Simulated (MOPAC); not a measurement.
Frequency calculation, with input and output: C2H5AlBrF (part 1 of 3)

- system: C2H5AlBrF
- method: PM7, closed shell, dispersion built in (MOPAC 23.2.5)

The geometry was optimised with PM7.

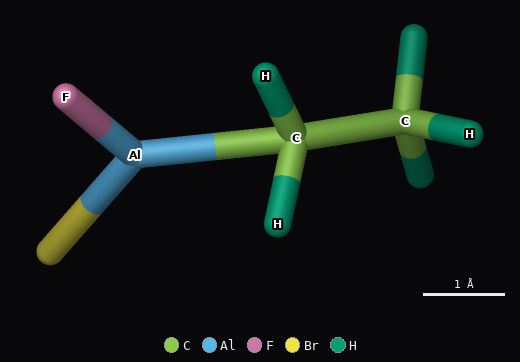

Figure 1. The input geometry (stick view, seen at a tilt). Sticks mark near contacts.

### Input file (run.mop)
```
PM7 THERMO ISOTOPE FORCE AUX(PRECISION=6) THREADS=1
PM7 frequencies
C[CH2][Al]([F])[Br]
C     -0.232621 1     0.704731 1     1.331067 1
C      0.241541 1     0.176793 1     0.031080 1
Al     0.127998 1    -0.820252 1    -1.701748 1
F      1.397649 1    -1.717981 1    -2.156985 1
Br    -1.465537 1    -0.673292 1    -3.038020 1
H      0.473024 1     1.414340 1     1.785741 1
H     -1.195241 1     1.226939 1     1.227530 1
H     -0.393368 1    -0.104172 1     2.058920 1
H      0.456720 1     0.958852 1    -0.817040 1
H      1.157682 1    -0.538459 1     0.050502 1
```

Launched with:
```bash
mopac run.mop
```

### Log
```
MOPAC v23.2.5
PM7 CALCULATION RESULTS

 *  PM7        - The PM7 Hamiltonian to be used
 *  FORCE      - FORCE CALCULATION SPECIFIED
 *  THREADS=1  - MULTI-THREADING NOT USED
 *  AUX        - OUTPUT AUXILIARY INFORMATION
 *  ISOTOPE    - SAVE THE FORCE MATRIX FOR USE LATER
 *  THERMO     - THERMODYNAMIC QUANTITIES TO BE CALCULATED
PM7 THERMO ISOTOPE FORCE AUX(PRECISION=6) THREADS=1
 PM7 frequencies
 C[CH2][Al]([F])[Br]
   ATOM   CHEMICAL          X               Y               Z
  NUMBER   SYMBOL      (ANGSTROMS)     (ANGSTROMS)     (ANGSTROMS)

     1       C         -0.23262100  *   0.70473100  *   1.33106700  *
     2       C          0.24154100  *   0.17679300  *   0.03108000  *
     3      Al          0.12799800  *  -0.82025200  *  -1.70174800  *
     4       F          1.39764900  *  -1.71798100  *  -2.15698500  *
     5      Br         -1.46553700  *  -0.67329200  *  -3.03802000  *
     6       H          0.47302400  *   1.41434000  *   1.78574100  *
     7       H         -1.19524100  *   1.22693900  *   1.22753000  *
     8       H         -0.39336800  *  -0.10417200  *   2.05892000  *
     9       H          0.45672000  *   0.95885200  *  -0.81704000  *
    10       H          1.15768200  *  -0.53845900  *   0.05050200  *

          CARTESIAN COORDINATES

    NO.       ATOM           X           Y           Z

     1         C         -0.2326      0.7047      1.3311
     2         C          0.2415      0.1768      0.0311
     3        Al          0.1280     -0.8203     -1.7017
     4         F          1.3976     -1.7180     -2.1570
     5        Br         -1.4655     -0.6733     -3.0380
     6         H          0.4730      1.4143      1.7857
     7         H         -1.1952      1.2269      1.2275
     8         H         -0.3934     -0.1042      2.0589
     9         H          0.4567      0.9589     -0.8170
    10         H          1.1577     -0.5385      0.0505

           Empirical Formula: C2 H5 Al F Br  =    10 atoms

      MOLECULAR POINT GROUP   :   C1

      RHF CALCULATION, NO. OF DOUBLY OCCUPIED LEVELS = 15

          HEAT OF FORMATION =    -143.070218 KCALS/MOLE

          CARTESIAN COORDINATE DERIVATIVES

   NUMBER  ATOM         X            Y            Z

     1       C     -0.121630     0.013140    -0.009797
     2       C     -0.078180     0.103399     0.039978
     3      Al      0.079385     0.168529     0.133366
     4       F      0.024755     0.039955    -0.114718
     5      Br     -0.008854    -0.203414    -0.052325
     6       H     -0.030855    -0.058086     0.187152
     7       H      0.000009    -0.019888     0.003203
     8       H      0.094565    -0.023704    -0.216310
     9       H      0.009249    -0.018201     0.037179
    10       H      0.031555    -0.001732    -0.007729

 DIPOLE           X         Y         Z       TOTAL
 POINT-CHG.    -1.143     1.016     1.628     2.233
 HYBRID         0.264    -1.714    -0.992     1.998
 SUM           -0.879    -0.698     0.636     1.290

          GRADIENT NORM =   0.49440

          TIME FOR SCF CALCULATION =    0.03

          TIME FOR DERIVATIVES     =    0.00

          MOLECULAR WEIGHT =  154.95

          ROTATIONAL CONSTANTS IN CM(-1)

          A =    0.11184472   B =    0.04205112   C =    0.03097559

           PRINCIPAL MOMENTS OF INERTIA IN UNITS OF 10**(-40)*GRAM-CM**2

          A =      250.2823   B =      665.6839   C =      903.7037

          ORIENTATION OF MOLECULE IN FORCE CALCULATION

    NO.       ATOM         X         Y         Z

     1          C      -3.2840   -1.3544   -0.5283
     2          C      -1.8030   -1.3544   -0.5283
     3         Al       0.0371   -0.5645   -0.5283
     4          F       1.1632   -1.2383   -1.4786
     5         Br       0.6474    0.9888    0.7213
     6          H      -3.7101   -2.3563   -0.3774
     7          H      -3.6875   -0.7082    0.2653
     8          H      -3.6860   -0.9705   -1.4775
     9          H      -1.2684   -1.7571    0.4357
    10          H      -1.2717   -1.8633   -1.4283

    FIRST DERIVATIVES WILL BE USED IN THE CALCULATION OF SECOND DERIVATIVES

          ESTIMATED TIME TO COMPLETE CALCULATION =        1.88 SECONDS

    FOR POINT-GROUP C1   THERE ARE   1 UNIQUE SYMMETRY FUNCTIONS.

 STEP:   1 TIME =     0.02 SECS, INTEGRAL =      0.02 TIME LEFT: 172799.95
 STEP:   2 TIME =     0.01 SECS, INTEGRAL =      0.03 TIME LEFT: 172799.94
 STEP:   3 TIME =     0.02 SECS, INTEGRAL =      0.04 TIME LEFT: 172799.93
 STEP:   4 TIME =     0.02 SECS, INTEGRAL =      0.07 TIME LEFT: 172799.90
 STEP:   5 TIME =     0.03 SECS, INTEGRAL =      0.09 TIME LEFT: 172799.88
 STEP:   6 TIME =     0.02 SECS, INTEGRAL =      0.12 TIME LEFT: 172799.85
 STEP:   7 TIME =     0.02 SECS, INTEGRAL =      0.13 TIME LEFT: 172799.84
 STEP:   8 TIME =     0.02 SECS, INTEGRAL =      0.15 TIME LEFT: 172799.82
 STEP:   9 TIME =     0.02 SECS, INTEGRAL =      0.17 TIME LEFT: 172799.80
 STEP:  10 TIME =     0.03 SECS, INTEGRAL =      0.20 TIME LEFT: 172799.77
 STEP:  11 TIME =     0.02 SECS, INTEGRAL =      0.22 TIME LEFT: 172799.75
 STEP:  12 TIME =     0.03 SECS, INTEGRAL =      0.25 TIME LEFT: 172799.72
 STEP:  13 TIME =     0.02 SECS, INTEGRAL =      0.27 TIME LEFT: 172799.70
 STEP:  14 TIME =     0.03 SECS, INTEGRAL =      0.30 TIME LEFT: 172799.67
 STEP:  15 TIME =     0.03 SECS, INTEGRAL =      0.33 TIME LEFT: 172799.64
 STEP:  16 TIME =     0.02 SECS, INTEGRAL =      0.35 TIME LEFT: 172799.62
 STEP:  17 TIME =     0.01 SECS, INTEGRAL =      0.36 TIME LEFT: 172799.61
 STEP:  18 TIME =     0.01 SECS, INTEGRAL =      0.37 TIME LEFT: 172799.60
 STEP:  19 TIME =     0.02 SECS, INTEGRAL =      0.39 TIME LEFT: 172799.58
 STEP:  20 TIME =     0.01 SECS, INTEGRAL =      0.40 TIME LEFT: 172799.57
 STEP:  21 TIME =     0.01 SECS, INTEGRAL =      0.41 TIME LEFT: 172799.56
 STEP:  22 TIME =     0.01 SECS, INTEGRAL =      0.42 TIME LEFT: 172799.55
 STEP:  23 TIME =     0.01 SECS, INTEGRAL =      0.43 TIME LEFT: 172799.54
 STEP:  24 TIME =     0.02 SECS, INTEGRAL =      0.45 TIME LEFT: 172799.52
 STEP:  25 TIME =     0.02 SECS, INTEGRAL =      0.47 TIME LEFT: 172799.50
 STEP:  26 TIME =     0.02 SECS, INTEGRAL =      0.49 TIME LEFT: 172799.48
 STEP:  27 TIME =     0.01 SECS, INTEGRAL =      0.50 TIME LEFT: 172799.46
 STEP:  28 TIME =     0.02 SECS, INTEGRAL =      0.52 TIME LEFT: 172799.45
 STEP:  29 TIME =     0.02 SECS, INTEGRAL =      0.54 TIME LEFT: 172799.43
 STEP:  30 TIME =     0.01 SECS, INTEGRAL =      0.55 TIME LEFT: 172799.42

(To convert to Hartree/Bohr^2, multiply by (10^(-21) x N x a0^2)/(4.184 x 627.51) =  0.0642)

           FORCE MATRIX IN MILLIDYNES/ANGSTROM

                  C  1       C  2      Al  3       F  4      Br  5       H  6
 ------------------------------------------------------------------------------
     C    1  11.867637
     C    2   4.399899  13.301088
    Al    3   0.373591   5.026044   9.993510
     F    4   0.018905   0.364049   5.219822   5.953940
    Br    5   0.016013   0.438257   2.888848   0.651097   3.709322
     H    6   3.374100   0.737718   0.055534   0.010532   0.012108   4.199708
     H    7   3.402443   0.719672   0.039438   0.005008   0.010800   0.471196
     H    8   3.403455   0.716221   0.043056   0.008199   0.008539   0.470091
     H    9   0.580172   2.713513   0.863456   0.101720   0.141919   0.016141
     H   10   0.586682   2.872765   0.812763   0.253113   0.072755   0.014057

                  H  7       H  8       H  9       H 10
 ------------------------------------------------------
     H    7   4.225767
     H    8   0.465929   4.226418
     H    9   0.011018   0.047412   3.581491
     H   10   0.048446   0.014510   0.476355   3.705766

          HEAT OF FORMATION =    -143.070218 KCALS/MOLE

          ZERO POINT ENERGY      39.868 KCAL/MOL

           NORMAL COORDINATE ANALYSIS (Total motion = 1 Angstrom)

   Root No.       1         2         3         4         5         6         7         8

                 1 A       2 A       3 A       4 A       5 A       6 A       7 A       8 A

                  13.3      97.1     135.0     188.2     197.2     283.4     434.6     486.7

           1   -0.0038   -0.0386   -0.0041    0.0092   -0.0705   -0.0375    0.0228    0.0616
           2   -0.0086   -0.1054   -0.0169    0.0337    0.0356   -0.0399    0.0021    0.0037
           3   -0.0359   -0.0639    0.0192   -0.0266    0.0418    0.0029   -0.0257    0.0154
           4   -0.0041   -0.0386   -0.0038    0.0098   -0.0697   -0.0368    0.0177    0.0448
           5    0.0002   -0.0046    0.0089   -0.0703   -0.0053    0.1338    0.0232    0.0493
           6    0.0411   -0.0257   -0.0352   -0.0257    0.0190   -0.0056    0.1047   -0.0735
           7   -0.0031   -0.0527   -0.0076    0.0021   -0.0572    0.0430    0.0048    0.0172
           8   -0.0034    0.0254    0.0177   -0.0459   -0.0399   -0.0571    0.0324    0.0549
           9    0.0039    0.0253   -0.0144    0.0727    0.0111    0.0382    0.0048    0.0745
          10   -0.0087   -0.0440    0.0022   -0.0382    0.1617    0.0186   -0.0086   -0.0506
          11    0.0203    0.0103   -0.0103    0.0363    0.1906    0.0018    0.0016    0.0242
          12   -0.0198    0.0413    0.0170   -0.0323    0.1114   -0.0414    0.0075    0.0327
          13    0.0046    0.0418    0.0033    0.0054    0.0061   -0.0062   -0.0072   -0.0131
          14   -0.0023    0.0102   -0.0016    0.0122   -0.0381    0.0050   -0.0154   -0.0330
          15    0.0012   -0.0012    0.0040   -0.0054   -0.0413   -0.0020   -0.0113   -0.0272
          16   -0.0061    0.0259    0.0204   -0.0628   -0.1009    0.0898    0.0246    0.1180
          17    0.0098   -0.1499    0.0072    0.0773    0.0518   -0.0926   -0.0037   -0.0187
          18    0.0798   -0.1760    0.2487    0.0565    0.0620    0.0175   -0.0582    0.0420
          19   -0.0490   -0.1041    0.0147    0.0541   -0.0353   -0.1128   -0.0761    0.0972
          20    0.0985   -0.2124    0.1436    0.1293    0.0578   -0.0803    0.0088   -0.0224
          21   -0.1461   -0.0105   -0.1012   -0.0812    0.0432   -0.0029   -0.0835    0.0566
          22    0.0436   -0.0397   -0.0487    0.0379   -0.0784   -0.0928    0.1195   -0.0286
          23   -0.1413   -0.0380   -0.2265   -0.0178    0.0397   -0.1012   -0.0230   -0.0038
          24   -0.1099   -0.0365   -0.0458   -0.0595    0.0470    0.0019   -0.0789    0.0519
          25   -0.0525   -0.0347    0.0308    0.0024   -0.0663   -0.0067    0.0300    0.0211
          26    0.1638   -0.0262   -0.0606   -0.2297   -0.0361    0.0644   -0.2065    0.2051
          27    0.1378   -0.0335   -0.0804   -0.0971    0.0052   -0.0260   -0.0389    0.0418
          28    0.0446    0.0032   -0.0239   -0.0249   -0.0485   -0.0049    0.0202    0.0559
          29   -0.1439    0.0518    0.0805    0.0523    0.0204    0.1903    0.2501   -0.0980
          30    0.1499   -0.0407   -0.0868   -0.1047    0.0001   -0.0463   -0.0600    0.0470

   Root No.       9        10        11        12        13        14        15        16

                 9 A      10 A      11 A      12 A      13 A      14 A      15 A      16 A

                 754.3     931.9    1014.3    1037.6    1135.5    1258.0    1295.9    1301.8

           1    0.1342   -0.0394    0.0035    0.0017   -0.0003    0.0006   -0.0077   -0.0090
           2    0.0152    0.0077    0.0407   -0.0151    0.0393    0.0003   -0.0301    0.0053
           3   -0.0005    0.0064    0.0109    0.0479    0.0084   -0.0415    0.0004   -0.0322
           4    0.0347    0.0126    0.0063   -0.0039   -0.0029   -0.0026    0.0082    0.0071
           5    0.0721   -0.0038    0.0024    0.0049   -0.0598   -0.0052   -0.0058   -0.0002
           6    0.0003    0.0042   -0.0051   -0.0251   -0.0045    0.0331   -0.0016   -0.0040
           7   -0.0817    0.1140   -0.0100   -0.0039    0.0022   -0.0036   -0.0005   -0.0010
           8   -0.0769   -0.0476    0.0057    0.0004   -0.0023    0.0001   -0.0003   -0.0009
           9   -0.0356   -0.0781    0.0066    0.0055   -0.0008    0.0058   -0.0003   -0.0001
          10   -0.0337   -0.1316    0.0133    0.0041   -0.0016    0.0045   -0.0010   -0.0011
          11    0.0195    0.0798   -0.0059   -0.0016    0.0001   -0.0009    0.0000    0.0002
          12    0.0276    0.1116   -0.0095   -0.0024    0.0010   -0.0015    0.0004    0.0005
          13    0.0028    0.0005    0.0002   -0.0001    0.0001   -0.0001   -0.0000   -0.0000
          14    0.0072    0.0004    0.0002   -0.0003    0.0002   -0.0003   -0.0001   -0.0001
          15    0.0056    0.0002    0.0002   -0.0002    0.0001   -0.0002   -0.0000   -0.0001
          16    0.1889    0.0447    0.2252   -0.1184    0.1536    0.0244    0.1504   -0.0332
          17   -0.0157   -0.0377   -0.0800    0.0254   -0.0507    0.0000   -0.0668    0.0699
          18    0.0016   -0.0362   -0.0288   -0.1005   -0.0160    0.0401    0.0771    0.3520
          19    0.0886   -0.1463   -0.1901   -0.1565   -0.1278    0.0876   -0.1333   -0.1405
          20   -0.0023   -0.0388   -0.0782    0.0364   -0.0558   -0.0029    0.1887   -0.2301
          21    0.0001   -0.0309   -0.0168   -0.0951    0.0011    0.0192   -0.2294    0.1056
          22    0.1033    0.0088   -0.0177    0.2756   -0.0313   -0.1223   -0.0722    0.1382
          23   -0.0037   -0.0423   -0.0853    0.0248   -0.0642    0.0156    0.3181    0.1295
          24   -0.0026   -0.0332   -0.0288   -0.0843   -0.0156    0.0296    0.1631   -0.0267
          25    0.0975    0.0039   -0.0125    0.1483   -0.0235    0.3345    0.0273    0.0477
          26    0.0393   -0.0714   -0.1456    0.0925    0.2310    0.1221   -0.0041   -0.0025
          27    0.0147   -0.0567   -0.0554   -0.0313    0.1049   -0.0332   -0.0044   -0.0167
          28    0.1051   -0.2065   -0.1169   -0.0888    0.0316   -0.2814    0.0560    0.0619
          29    0.0579   -0.1217   -0.1842   -0.0169    0.2285   -0.0374    0.0036   -0.0018
          30   -0.0231    0.0019    0.0471   -0.0449   -0.1296   -0.0669    0.0100    0.0146

   Root No.      17        18        19        20        21        22        23        24

                17 A      18 A      19 A      20 A      21 A      22 A      23 A      24 A

                1306.3    1402.4    1479.1    2462.6    2542.7    2672.4    2677.7    2779.8

           1   -0.0453    0.0772   -0.0582   -0.0005    0.0013   -0.0015    0.0001   -0.0236
           2    0.0215   -0.0002   -0.0100   -0.0001    0.0004   -0.0476   -0.0036    0.0027
           3    0.0065   -0.0000    0.0004    0.0012    0.0010    0.0034   -0.0501   -0.0004
           4    0.0379   -0.0166    0.1635   -0.0093    0.0319    0.0004    0.0005   -0.0073
           5   -0.0011   -0.0016    0.0270    0.0028   -0.0190   -0.0036   -0.0006    0.0005
           6   -0.0024   -0.0001    0.0016   -0.0515   -0.0155    0.0001   -0.0053    0.0000
           7   -0.0053    0.0035   -0.0256    0.0021   -0.0066   -0.0000   -0.0001    0.0003
           8   -0.0041    0.0015   -0.0093    0.0018   -0.0047   -0.0001   -0.0000    0.0001
           9   -0.0006   -0.0001    0.0009   -0.0034   -0.0005    0.0000   -0.0001   -0.0000
          10   -0.0055   -0.0001    0.0027    0.0002    0.0014    0.0000    0.0000    0.0000
          11    0.0010    0.0001   -0.0008    0.0000   -0.0002   -0.0000   -0.0000    0.0000
          12    0.0027    0.0001   -0.0017    0.0002   -0.0007   -0.0000   -0.0000   -0.0000
          13   -0.0003   -0.0000    0.0000   -0.0000    0.0001    0.0000    0.0000    0.0000
          14   -0.0005   -0.0000    0.0002   -0.0001    0.0001   -0.0000   -0.0000    0.0000
          15   -0.0003   -0.0000    0.0001   -0.0001    0.0001   -0.0000   -0.0000    0.0000
          16   -0.0431   -0.2584   -0.1277    0.0025   -0.0063    0.2053   -0.0170    0.1115
          17    0.0071    0.1279    0.0434    0.0031   -0.0006    0.4323   -0.0395    0.2688
          18   -0.0804   -0.0177   -0.0066    0.0015    0.0011   -0.0673   -0.0211   -0.0405
          19   -0.0668   -0.2557   -0.0676    0.0043    0.0122   -0.1036   -0.1673    0.1182
          20   -0.0058   -0.0844   -0.0167   -0.0100   -0.0238    0.1258    0.2460   -0.1896
          21    0.0027   -0.0910   -0.0203   -0.0104   -0.0309    0.1891    0.2792   -0.2341
          22   -0.1108   -0.2539   -0.0726   -0.0081    0.0017   -0.0774    0.1822    0.1180
          23   -0.0860   -0.0516   -0.0104    0.0119   -0.0019    0.0413   -0.1622   -0.1122
          24   -0.0044    0.1116    0.0250   -0.0283    0.0108   -0.1649    0.3717    0.2795
          25    0.2783   -0.0250   -0.1699    0.1728   -0.0751   -0.0049    0.0071    0.0056
          26   -0.0193   -0.0069    0.0277   -0.2472    0.0976    0.0053   -0.0068   -0.0043
          27   -0.0700    0.0030    0.1350    0.5101   -0.2762   -0.0117    0.0132    0.0110
          28    0.2969   -0.0197   -0.1843   -0.1107   -0.1847   -0.0055   -0.0114    0.0064
          29   -0.0081   -0.0060    0.0061    0.1678    0.2699    0.0068    0.0127   -0.0063
          30    0.0928   -0.0019   -0.1548    0.2196    0.4880    0.0123    0.0212   -0.0116
```

The MOPAC run behind this (10 atoms in its input) needed 0.62 s on one thread of Arm Neoverse N1. The host was shared with other jobs.
